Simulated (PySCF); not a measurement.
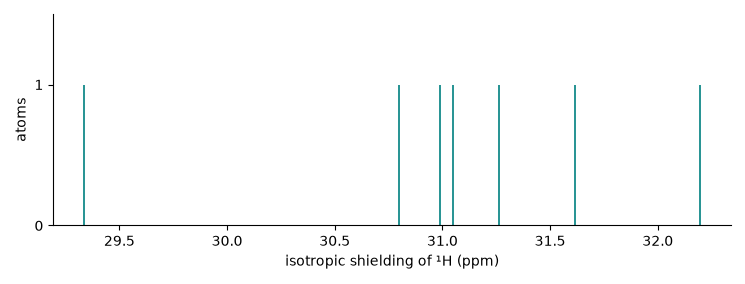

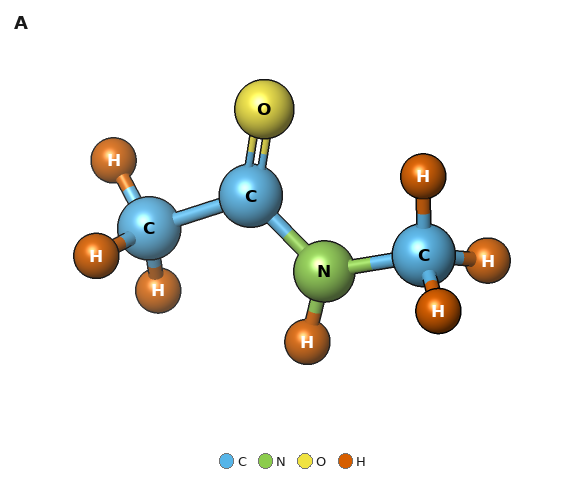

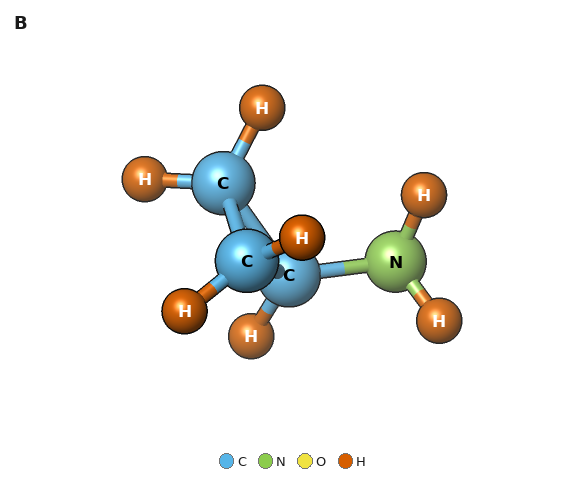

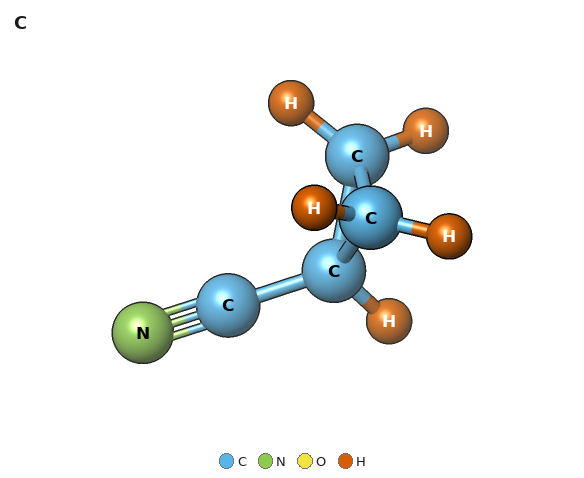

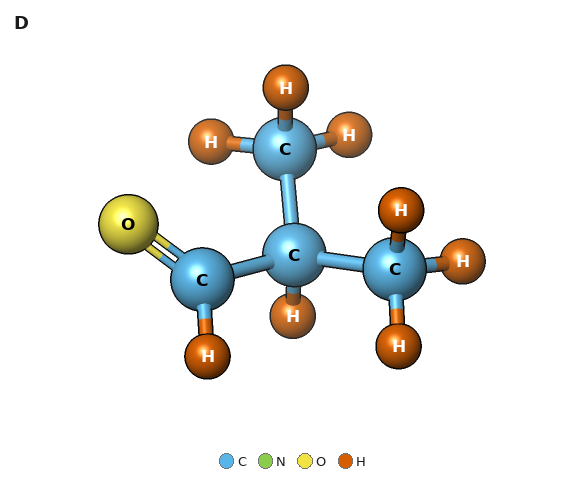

The sticks are computed shieldings of one of the molecules, for one fixed geometry (PBE0-D3(BJ)/def2-SVP) with near-equal lines merged to their mean. Low shielding means a high chemical shift. Method: GIAO PBE0/cc-pVDZ NMR shielding, non-relativistic, gas phase (PySCF 2.14.0).

Match the spectrum to a structure.

Answer. B, `NC1CC1`. Its 7 H atoms give lines at 29.34, 30.80, 30.99, 31.05, 31.26, 31.62, 32.20 ppm.

Timing: 4 timed runs behind this (PBE0/cc-pVDZ NMR shielding; inputs of 10 to 13 atoms) took 5.1 to 8.3 s of wall time each, on one thread of Arm Neoverse V1. The hosts were shared with other jobs, which can slow a run.
